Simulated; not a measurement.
## Gap series from V(110) / 4.0 Å vacuum / V(110)

The current across several gaps between the same faces, first V(110) / 4.0 Å vacuum / V(110).

Program: an electronic-structure code. Level of theory: plane-wave DFT, PBE, PAW files; density and current solved under bias between two reservoirs (Landauer), atoms on ideal sites; PAW set soft_1. Results are calculated unless marked as measured.

## 1. Set-up

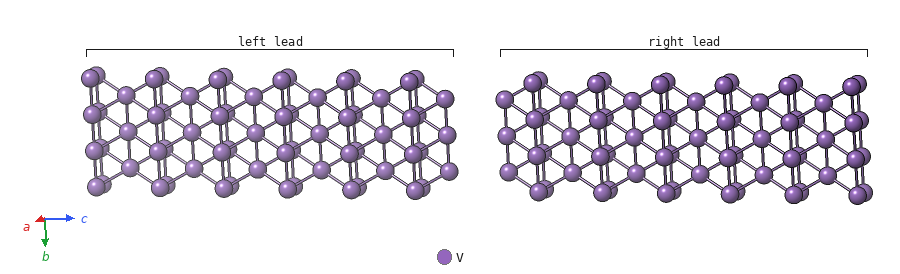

The starting structure, seen from the side, with the c axis across the page (vanadium purple). 1×3×1 cells are drawn. Some periodic images of atoms are drawn too.

The cell holds 24 atoms: 24 V. Cell: a = 2.621 Å, b = 2.621 Å, c = 65.074 Å, α = 90.0°, β = 90.0°, γ = 109.5°. It derives from V. Regions: left lead, 12 atoms (12 V); right lead, 12 atoms (12 V). Vacuum lies along c.

## 2. The sweep at 4.0 Å

The density is solved on a 8×8 mesh with one point along the slab's normal, since vacuum closes the cell; the transmission takes a finer 22×22 mesh, because tunnelling weighs small parts of the zone. The current is taken at 300 K, and the energy step of 0.036 eV resolves that Fermi function; the density is filled with the wider smearing of 0.1 eV, which the coarser mesh needs. The outer part of each lead acts as a reservoir.

The input, input.yaml:

```yaml
crystal:
  lattice:
    - [1.513, -2.1397051199, 0.0]
    - [1.513, 2.1397051199, 0.0]
    - [0.0, 0.0, 65.0735126372]
  atoms:
    - { symbol: V, position: [0.0, 0.0, 0.1075706492] }
    - { symbol: V, position: [0.5, 0.5, 0.1404520019] }
    - { symbol: V, position: [0.0, 0.0, 0.1733333546] }
    - { symbol: V, position: [0.5, 0.5, 0.2062147073] }
    - { symbol: V, position: [0.0, 0.0, 0.23909606] }
    - { symbol: V, position: [0.5, 0.5, 0.2719774127] }
    - { symbol: V, position: [0.0, 0.0, 0.3048587653] }
    - { symbol: V, position: [0.5, 0.5, 0.337740118] }
    - { symbol: V, position: [0.0, 0.0, 0.3706214707] }
    - { symbol: V, position: [0.5, 0.5, 0.4035028234] }
    - { symbol: V, position: [0.0, 0.0, 0.4363841761] }
    - { symbol: V, position: [0.5, 0.5, 0.4692655288] }
    - { symbol: V, position: [0.5, 0.5, 0.5307344712] }
    - { symbol: V, position: [0.0, 0.0, 0.5636158239] }
    - { symbol: V, position: [0.5, 0.5, 0.5964971766] }
    - { symbol: V, position: [0.0, 0.0, 0.6293785293] }
    - { symbol: V, position: [0.5, 0.5, 0.662259882] }
    - { symbol: V, position: [0.0, 0.0, 0.6951412347] }
    - { symbol: V, position: [0.5, 0.5, 0.7280225873] }
    - { symbol: V, position: [0.0, 0.0, 0.76090394] }
    - { symbol: V, position: [0.5, 0.5, 0.7937852927] }
    - { symbol: V, position: [0.0, 0.0, 0.8266666454] }
    - { symbol: V, position: [0.5, 0.5, 0.8595479981] }
    - { symbol: V, position: [0.0, 0.0, 0.8924293508] }
kpoints:
  mp_grid: { grid: [8, 8, 1] }
hamiltonian:
  xc: pbe
  pseudopotentials: { kind: paw, paw: { folder: soft_1 } }
scf:
  occupations: { method: fermi_dirac, width: 0.1 }
  max_iter: 80
output:
  current_voltage:
    leads: [[5, 7], [17, 19]]
    bias: [0.4, 0.8]
    kmesh: [22, 22]
    de: 0.036
    electrode_ends: [11, 12]
  write_potential: true
  write_density: true
  volumetric_format: npy
  elf: true
```

Started as:

```bash
$ dft run input.yaml --threads 4 --pin off --max-ram 15360MiB --backend cpu --events-out ev --progress --plain --runs-dir out
```

Numbers of over 12 decimals in the logs are rounded to 6 here.

Log:

```text
Engine: dft, aarch64-unknown-linux-gnu
Pseudopotentials: kind: paw
Pseudopotential: V, paw, valence charge 13, recommended cutoff 420 eV (normal), soft_1/V.paw
Functional definition: PBE
  parameter kappa = 0.804
  parameter beta = 0.066725
  exchange = pbe_x(kappa = kappa, mu = beta*pi^2/3)
  correlation = pbe_c(beta = beta)
Crystal: 24 atoms, lattice volume = 421.335 Å³
Basis set: ecut = 420 eV, 8247 PW (Γ)
Bands: 188, of which v1, the nominal top of the filled ones, is band 156 counted from 1 (155 counted from 0)
Symmetry: 8 space group operations
Space group: Cmmm (ITA 65), of the structure as read, at distance tolerance 7.5e-5 Å
k-points: 21 of 64
Non-local potential: V, projectors of the file, l = 0: 3, l = 1: 2, l = 2: 3, l = 3: 1
PAW form: soft (Blöchl's): semilocal exchange-correlation on the pseudo side does not see the compensation charge
PAW one-centre angular grid: V, 590 points (default); XC on 64 Gauss nodes
Initial density: superposition of atomic densities (neutral atoms: chi_scale 0, normalization atom)
Initial wavefunctions: pseudopotential atomic-orbital guess
Functional: x = pbe(κ = 0.804, μ = 0.219515), c = pbe(β = 0.066725)
SCF iter   1: F=—  HF=-69910.476034 eV  |F-HF|=—  |Δ(HF+E_count)|=         —  Δρ=1.05e-1  dr2=1.14e3  ethr=3.10e-3  ⟨swp⟩=8.6  Hψ=16644  notcnv=0
preconditioner: auto → LDOS  [metal: Δε(μ)=0.021 eV  Ē_g=3.404 eV  σ=0.100 eV  W_gap=0.05  n_scr=96 (ndim 8)  ℏωp=19.8 eV  f_vac=0.162  D(μ)=26.41/eV (n_scr^D=318)  β→1.0]
SCF iter   2: F=—  HF=-69933.216864 eV  |F-HF|=—  |Δ(HF+E_count)|=    2.27e1  Δρ=1.38e-1  dr2=4.82e3  ethr=3.10e-3  ⟨swp⟩=15.9  Hψ=41244  notcnv=0  defer=12  recentre
SCF iter   3: F=—  HF=-69896.746140 eV  |F-HF|=—  |Δ(HF+E_count)|=    3.65e1  Δρ=4.88e-2  dr2=2.54e2  ethr=3.10e-3  ⟨swp⟩=15.0  Hψ=23974  notcnv=0  defer=30
SCF iter   4: F=—  HF=-69895.869921 eV  |F-HF|=—  |Δ(HF+E_count)|=   8.76e-1  Δρ=1.44e-2  dr2=2.97e0  ethr=3.10e-3  ⟨swp⟩=10.2  Hψ=11790  notcnv=0  defer=44
SCF iter   5: F=—  HF=-69895.157056 eV  |F-HF|=—  |Δ(HF+E_count)|=   7.13e-1  Δρ=5.98e-3  dr2=1.90e0  ethr=9.51e-4  ⟨swp⟩=5.6  Hψ=7033  notcnv=0  defer=43
SCF iter   6: F=—  HF=-69894.955391 eV  |F-HF|=—  |Δ(HF+E_count)|=   2.02e-1  Δρ=1.26e-2  dr2=1.05e1  ethr=6.10e-4  ⟨swp⟩=5.0  Hψ=6633  notcnv=0  defer=17  recentre
SCF iter   7: F=—  HF=-69894.874353 eV  |F-HF|=—  |Δ(HF+E_count)|=   8.10e-2  Δρ=6.91e-3  dr2=4.20e0  ethr=6.10e-4  ⟨swp⟩=3.9  Hψ=5835  notcnv=0  defer=7
SCF iter   8: F=—  HF=-69894.973990 eV  |F-HF|=—  |Δ(HF+E_count)|=   9.96e-2  Δρ=5.49e-3  dr2=1.13e1  ethr=6.10e-4  ⟨swp⟩=3.0  Hψ=5647  notcnv=0  defer=1  recentre
SCF iter   9: F=—  HF=-69895.161955 eV  |F-HF|=—  |Δ(HF+E_count)|=   1.88e-1  Δρ=6.44e-3  dr2=2.80e0  ethr=6.10e-4  ⟨swp⟩=3.3  Hψ=6305  notcnv=0
SCF iter  10: F=—  HF=-69894.873871 eV  |F-HF|=—  |Δ(HF+E_count)|=   2.88e-1  Δρ=6.00e-3  dr2=7.32e0  ethr=6.10e-4  ⟨swp⟩=2.5  Hψ=5584  notcnv=0  recentre
SCF iter  11: F=—  HF=-69894.897108 eV  |F-HF|=—  |Δ(HF+E_count)|=   2.32e-2  Δρ=3.96e-3  dr2=3.28e-1  ethr=6.10e-4  ⟨swp⟩=2.3  Hψ=4861  notcnv=0
SCF iter  12: F=—  HF=-69894.852373 eV  |F-HF|=—  |Δ(HF+E_count)|=   4.47e-2  Δρ=1.56e-3  dr2=3.99e-1  ethr=1.05e-4  ⟨swp⟩=2.8  Hψ=5894  notcnv=0  defer=4
SCF iter  13: F=—  HF=-69894.851411 eV  |F-HF|=—  |Δ(HF+E_count)|=   9.62e-4  Δρ=5.09e-4  dr2=7.85e-3  ethr=1.05e-4  ⟨swp⟩=1.8  Hψ=4171  notcnv=0  defer=1
SCF iter  14: F=—  HF=-69894.851077 eV  |F-HF|=—  |Δ(HF+E_count)|=   3.34e-4  Δρ=2.00e-4  dr2=5.14e-4  ethr=2.52e-6  ⟨swp⟩=2.4  Hψ=5575  notcnv=0
SCF iter  15: F=—  HF=-69894.851271 eV  |F-HF|=—  |Δ(HF+E_count)|=   1.94e-4  Δρ=8.34e-5  dr2=2.68e-4  ethr=1.65e-7  ⟨swp⟩=2.5  Hψ=5946  notcnv=0
SCF iter  16: F=—  HF=-69894.851323 eV  |F-HF|=—  |Δ(HF+E_count)|=   5.17e-5  Δρ=3.38e-5  dr2=2.64e-5  ethr=8.59e-8  ⟨swp⟩=2.0  Hψ=4626  notcnv=0
SCF iter  17: F=—  HF=-69894.851553 eV  |F-HF|=—  |Δ(HF+E_count)|=   2.31e-4  Δρ=1.02e-5  dr2=2.13e-6  ethr=8.46e-9  ⟨swp⟩=2.2  Hψ=5709  notcnv=0
SCF iter  18: F=—  HF=-69894.851554 eV  |F-HF|=—  |Δ(HF+E_count)|=   5.42e-7  Δρ=4.63e-6  dr2=7.10e-7  ethr=6.81e-10  ⟨swp⟩=2.6  Hψ=5697  notcnv=0
SCF iter  19: F=-69894.851554 eV  HF=-69894.851554 eV  |F-HF|=1.18e-8  |Δ(HF+E_count)|=   1.14e-8  Δρ=1.39e-6  dr2=2.98e-8  ethr=3.21e-11  ⟨swp⟩=24.3  Hψ=20814  notcnv=0
SCF 1 converged in 19 iterations: F = -69894.851554 eV  dr2 = 2.98e-8
  greatest PAW one-centre occupation: 1.000 electrons in one spin orbital (limit 2), on the V atom at site 22 (counted from 0), in its partial waves of l = 0
bias +0 V, iteration  1: dr2 1.63e-1 eV, mean Fermi level 11.7988 eV
bias +0 V, iteration  2: dr2 8.94e-4 eV, mean Fermi level 11.8001 eV
bias +0 V, iteration  3: dr2 6.20e-4 eV, mean Fermi level 11.7984 eV
bias +0 V, iteration  4: dr2 2.91e-5 eV, mean Fermi level 11.7994 eV
bias +0 V, iteration  5: dr2 1.14e-5 eV, mean Fermi level 11.7995 eV
bias +0 V, iteration  6: dr2 2.65e-6 eV, mean Fermi level 11.7996 eV
bias +0 V, iteration  7: dr2 6.12e-8 eV, mean Fermi level 11.7997 eV
bias +0.4 V, iteration  1: dr2 1.28e3 eV, mean Fermi level 11.8203 eV
bias +0.4 V, iteration  2: dr2 2.30e2 eV, mean Fermi level 11.8022 eV
bias +0.4 V, iteration  3: dr2 6.92e0 eV, mean Fermi level 11.7964 eV
bias +0.4 V, iteration  4: dr2 7.06e-2 eV, mean Fermi level 11.7954 eV
bias +0.4 V, iteration  5: dr2 7.52e-3 eV, mean Fermi level 11.7957 eV
bias +0.4 V, iteration  6: dr2 1.41e-3 eV, mean Fermi level 11.7955 eV
bias +0.4 V, iteration  7: dr2 9.29e-4 eV, mean Fermi level 11.7956 eV
bias +0.4 V, iteration  8: dr2 4.71e-5 eV, mean Fermi level 11.7955 eV
bias +0.4 V, iteration  9: dr2 8.93e-7 eV, mean Fermi level 11.7955 eV
bias +0.4 V, iteration 10: dr2 6.43e-7 eV, mean Fermi level 11.7955 eV
bias +0.4 V, iteration 11: dr2 1.73e-7 eV, mean Fermi level 11.7955 eV
bias +0.4 V, iteration 12: dr2 5.04e-9 eV, mean Fermi level 11.7955 eV
bias +0.8 V, iteration  1: dr2 6.79e0 eV, mean Fermi level 11.7903 eV
bias +0.8 V, iteration  2: dr2 6.63e-1 eV, mean Fermi level 11.7881 eV
bias +0.8 V, iteration  3: dr2 5.57e-2 eV, mean Fermi level 11.7882 eV
bias +0.8 V, iteration  4: dr2 1.31e-2 eV, mean Fermi level 11.7880 eV
bias +0.8 V, iteration  5: dr2 3.95e-4 eV, mean Fermi level 11.7880 eV
bias +0.8 V, iteration  6: dr2 6.14e-4 eV, mean Fermi level 11.7880 eV
bias +0.8 V, iteration  7: dr2 8.21e-5 eV, mean Fermi level 11.7880 eV
bias +0.8 V, iteration  8: dr2 1.43e-5 eV, mean Fermi level 11.7880 eV
bias +0.8 V, iteration  9: dr2 8.28e-7 eV, mean Fermi level 11.7880 eV
bias +0.8 V, iteration 10: dr2 3.62e-8 eV, mean Fermi level 11.7880 eV
transmission: 428 of 4256 steps passed
transmission: 852 of 4256 steps passed
[...]
transmission: 4256 of 4256 steps passed
WARN: The output density's exchange-correlation potential varies sharply where the density is thin. Do not read a vacuum level from v_tot or v_xc, or from such a field of the output density. On a cell that repeats whose density bears no net charge and no dipole along the vacuum's axis use v_es (v_loc + v_h of the components); under efield.dipole_correction with no amplitude use v_es + v_field, which holds any externa [...]
SCF converged after 19 iterations
Free energy (F): -69894.851554 eV
Harris-Foulkes:  -69894.851554 eV  (|F-HF|=1.18e-8)
Internal energy: -69893.466423 eV  (E = F + TS)
E sigma→0 (E₀):  -69894.158989 eV
Entropy (-TS):   -1.385130 eV (-57.714 meV/atom)
Fermi energy:    11.795825 eV
--- Per-component energies (eV) ---
  E_band       = -4959.414727
  E_kinetic    = 7071.926378
  E_local      = -452230.942547  (includes V_loc(G=0)·N_el)
  E_nonlocal   = 1954.998138
  E_hartree    = 223403.073713
  E_xc         = -2751.656547
  E_vxc        = -3480.171010  (∫ρ·V_xc dr)
  E_paw        = -27004.193509  (= ΣΔE_a)
  E_vpaw       = -5081.474786  (= ΣTr[D̂ρ^β])
  E_aug_tail   = 0.024374  (compensation charges beyond the density's cutoff)
  E_ewald      = 179663.303576
  E_smearing   = -1.385130  (= −TS)
  E_closure    = 0.000000  (closes the sum)
  Σ components = -69894.851554   (vs F -69894.851554, Δ=0.00e0)
--- Band table (eV; the first three rows and the last of 21) ---
  k-point 0: bands = [... 152 lower, 12.0716, 12.0765, 12.0767, 12.0876, 12.0879, 12.1506, 12.1507, 12.1584, ... 28 higher]
  k-point 1: bands = [... 152 lower, 11.8327, 11.8416, 11.8615, 11.9266, 11.9274, 11.9758, 11.9758, 12.0172, ... 28 higher]
  k-point 2: bands = [... 152 lower, 11.4285, 11.4708, 11.4716, 11.5291, 11.5325, 11.5856, 11.5865, 11.6342, ... 28 higher]
  k-point 20: bands = [... 152 lower, 12.7129, 12.7610, 12.7853, 12.7963, 13.1010, 13.2398, 13.2438, 13.2654, ... 28 higher]
--- Current–voltage curve ---
  leads      : [5, 7] from 7.00 to 30.54 and [17, 19] from 34.54 to 58.07 Å, reservoirs outside 21.98 and 43.10
  electrodes : end at 30.54 and 34.54 Å
  density    : 398 bands, filled at a thermal energy of 1.000e-1 eV; current at 300 K
  bias (V)   current (A)   every other point   every other energy   edges, levels   drop (V)   electrons moved   misfit (meV)   iterations
        +0      0.0000e0            0.0000e0             0.0000e0        0.0000e0     +0.000            0.00e0           29.9   7
      +0.4     8.2001e-6           8.7496e-6            8.2161e-6       9.3912e-8     +0.332           9.58e-4           37.2   12
      +0.8     8.6558e-6           8.5811e-6            8.6557e-6       7.3975e-8     +0.722           2.83e-3           51.6   10
  At 0 V the conductance is 3.0962e-5 S, 4.7819e14 S/m².
```

Elapsed: 22 min, on 4 threads of Arm Neoverse V2, shared host; peak memory 7 GiB.

The column dr2 measures how far the density is from self-consistency, as an energy; F and HF (Harris–Foulkes) agree once it is small.

This run has no spin polarisation, although V can carry a moment.

This step gave:

| Quantity | Value |
| --- | --- |
| free energy | -69894.8516 eV |
| energy at zero smearing | -69894.1590 eV |
| Fermi energy | 11.80 eV |
| conductance at 0 V | 4.78e14 S/m² |
| conductance at 0 V per cell | 0.3996 G₀ |
| current at 0.4 V | 8.20e-6 A |
| voltage drop at 0.4 V | 0.3316 V |
| current at 0.8 V | 8.66e-6 A |
| voltage drop at 0.8 V | 0.7216 V |
| cell area | 6.475 Å² |
| I/V at the lowest positive bias, per cell | 0.2646 G₀ |

Cell area 6.475 Å². The current through one cell, I by bias:

| bias (V) | current through one cell, I (μA) |
| --- | --- |
| 0.000 | 0 |
| 0.400 | 8.20 |
| 0.800 | 8.66 |

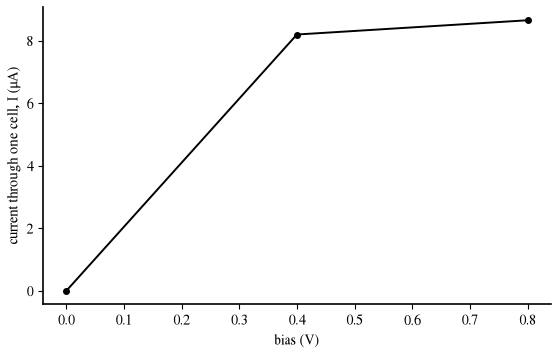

Current through one cell, I against bias.

Curves for up to five of the biases; the window between the two Fermi levels is ±V/2. The transmission per spin, zone mean by energy, zero at the mean Fermi level; read off at these points:

| energy (eV) | 0 V | 0.4 V | 0.8 V |
| --- | --- | --- | --- |
| -0.684 | - | - | 0.234 |
| -0.576 | - | - | 0.205 |
| -0.468 | - | 0.219 | 0.182 |
| -0.360 | - | 0.281 | 0.196 |
| -0.252 | 0.393 | 0.307 | 0.179 |
| -0.144 | 0.415 | 0.304 | 0.165 |
| -0.036 | 0.419 | 0.311 | 0.142 |
| 0.000 | 0.404 | 0.295 | 0.125 |
| 0.036 | 0.397 | 0.267 | 0.136 |
| 0.144 | 0.293 | 0.203 | 0.0981 |
| 0.252 | 0.234 | 0.155 | 0.0967 |
| 0.360 | - | 0.109 | 0.0952 |
| 0.468 | - | 0.137 | 0.0796 |
| 0.576 | - | - | 0.0975 |
| 0.684 | - | - | 0.0884 |

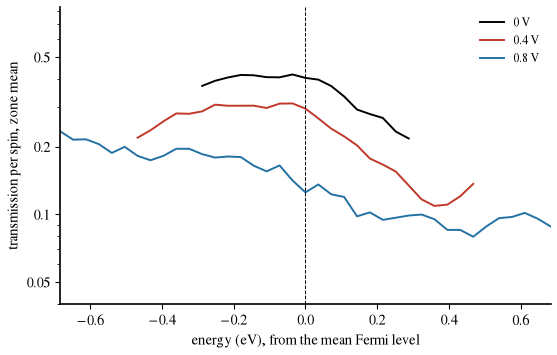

Transmission per spin, zone mean against energy.

The open channels of the leads at 0 V, zone mean by energy, zero at the Fermi level:

| energy (eV) | channels left | channels right |
| --- | --- | --- |
| -0.288 | 1.77 | 1.77 |
| -0.252 | 1.99 | 1.99 |
| -0.216 | 1.95 | 1.95 |
| -0.180 | 1.98 | 1.98 |
| -0.144 | 1.91 | 1.91 |
| -0.108 | 1.85 | 1.85 |
| -0.072 | 1.77 | 1.77 |
| -0.036 | 1.69 | 1.69 |
| 0.000 | 1.69 | 1.69 |
| 0.036 | 1.64 | 1.64 |
| 0.072 | 1.58 | 1.58 |
| 0.108 | 1.44 | 1.44 |
| 0.144 | 1.39 | 1.39 |
| 0.180 | 1.37 | 1.37 |
| 0.216 | 1.27 | 1.27 |
| 0.252 | 1.20 | 1.20 |
| 0.288 | 1.17 | 1.17 |

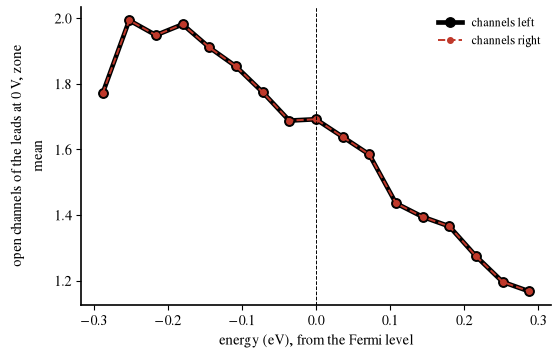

Open channels of the leads at 0 V, zone mean, plotted against energy.

Table of Hartree potential energy less that at 0 V, planar mean by z:

| z (Å) | 0.4 V (eV) | 0.8 V (eV) |
| --- | --- | --- |
| 0 | -0.00567 | -0.0134 |
| 5 | 0.188 | 0.374 |
| 10 | 0.195 | 0.388 |
| 15 | 0.188 | 0.381 |
| 20 | 0.173 | 0.362 |
| 25 | 0.163 | 0.347 |
| 30 | 0.134 | 0.301 |
| 35 | -0.0696 | -0.138 |
| 40 | -0.169 | -0.373 |
| 45 | -0.180 | -0.391 |
| 50 | -0.197 | -0.406 |
| 55 | -0.203 | -0.411 |
| 60 | -0.199 | -0.403 |

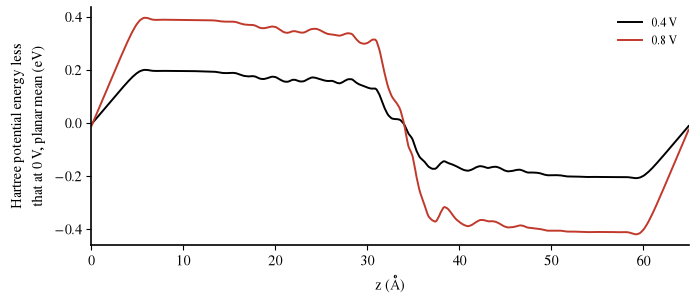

Hartree potential energy less that at 0 V, planar mean, plotted against z.

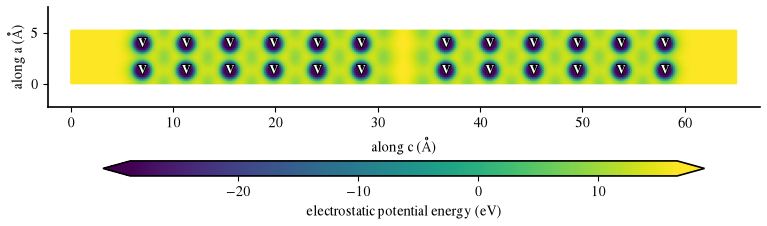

Electrostatic potential energy in the ca plane at fractional y = 0.000, with atoms of V within 0.2 Å of it. With pseudopotentials it is smooth inside the atoms' cores, unlike the true potential. The map starts off the cell's origin, so that atoms lie inside it.

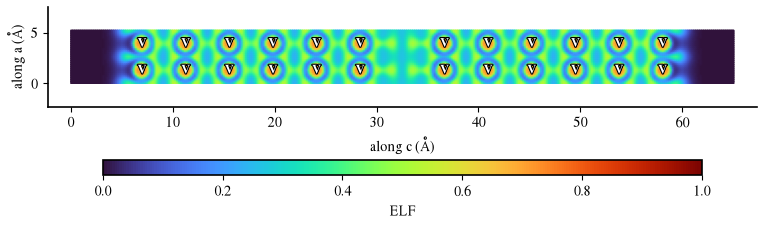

ELF in the ca plane at fractional y = 0.000, with atoms of V within 0.2 Å of it. It is the smooth field of the valence electrons, not physical close to the nuclei. The map starts off the cell's origin, so that atoms lie inside it.

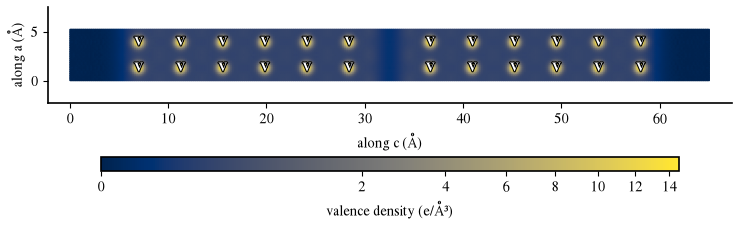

Valence density in the ca plane at fractional y = 0.000, with atoms of V within 0.2 Å of it. It is the smooth field of the valence electrons, not physical close to the nuclei. The map starts off the cell's origin, so that atoms lie inside it. The colour scale is stretched toward low values.

I/V at 0.4 V is 0.2646 G0 per cell. The conductance at 0 V is 1.5 times that: the 0 V transmission averaged over ±0.2 eV is 0.38; the step from there to 0.26 is the change of the transmission under bias.

By hand: at 0.8 V the transmission averages 0.139 per spin between −V/2 and V/2, so I ≈ G0 T V = 7.748×10⁻⁵ S × 0.139 × 0.8 V = 8.6e-6 A, against 8.7e-6 A from the program's sum.

(Continued in part 2 of 2.)

[Logs are printed without paths, hosts, clocks, repeated set-up lines and the standing remarks that a program may print on its own settings, such as how far it seeks lower states.]

[Hosts, paths, dates, database ids (printed as entryN), source tags and the programs' standing remarks are cut or masked in the printed files.]
